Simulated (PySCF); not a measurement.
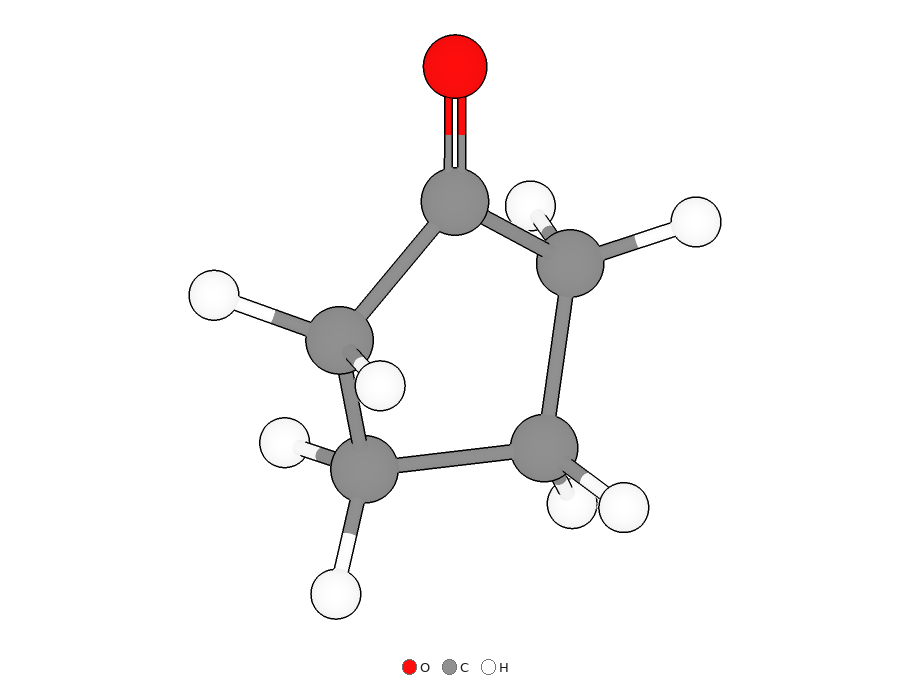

Figure drawn from computed geometries.

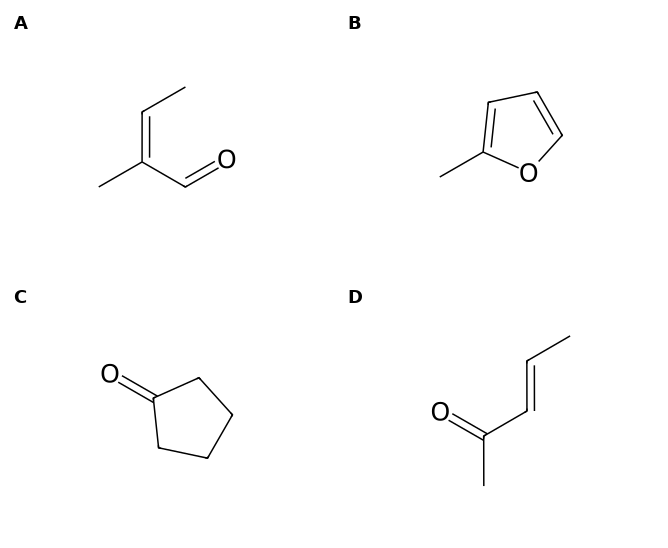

**The first picture shows one of the molecules drawn in the second. Which?**

C, `O=C1CCCC1`.

Time and hardware: 4 timed runs behind this (inputs of 12 to 14 atoms) took 37 s to 2.7 min of wall time each, on one thread (processor not recorded).
